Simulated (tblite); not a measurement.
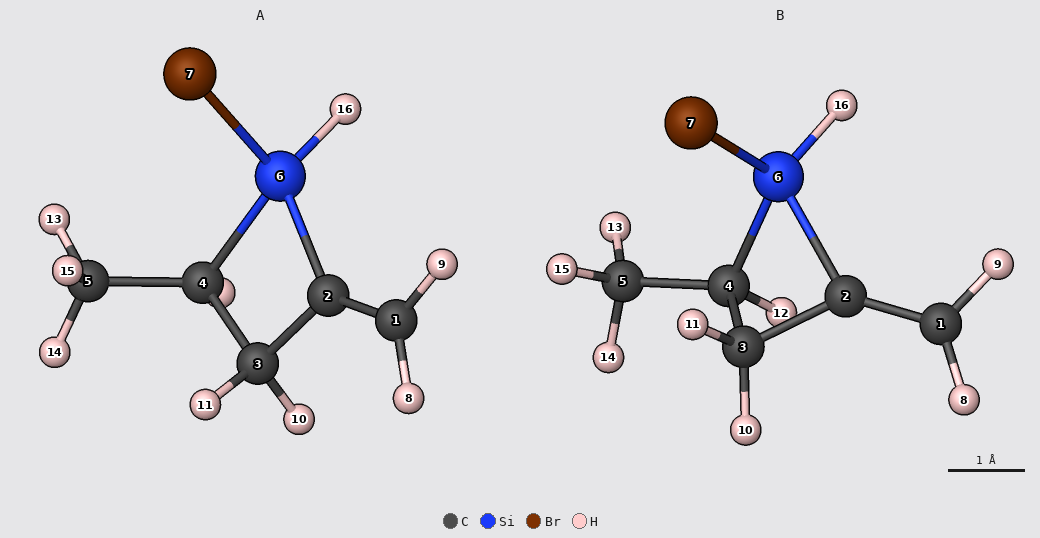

Two geometries of C₅H₉BrSi, drawn at one scale. One is the start of a relaxation, the other its converged end. The picture is a ball-and-stick view, seen at a tilt.

The calculation used tblite, GFN2-xTB geometry optimisation, gas phase. 

### Which one is relaxed?

Structure A is the relaxed one. The atom that moves furthest after the best rigid fit is H10 (1.49 Å). Largest moves by element: H 1.49 Å, Br 1.08 Å, C 0.86 Å, Si 0.48 Å. Among the contacts that change: C4–Si6 1.836 → 1.920 Å, C5–H14 1.126 → 1.090 Å, C2–Si6 1.855 → 1.885 Å, C5–H13 1.118 → 1.089 Å. Among the angles between lasting bonds that change: C2–C3–C4 85.4° → 99.8°, Br7–Si6–H16 118.5° → 105.2°, C2–Si6–H16 112.8° → 122.8°. Among other motions, torsion angles change about C3–C4 by about 45°, C2–C3 by about 45°, C4–Si6 by about 40°. The energy falls by 124.2 kJ/mol in 105 geometry steps.

Cost: the GFN2-xTB geometry optimisation behind this (16 atoms in its input) took 0.86 s of wall time on one thread of Arm Neoverse V1, with a peak memory of 0.18 GiB. The host was shared, so the time is rough.
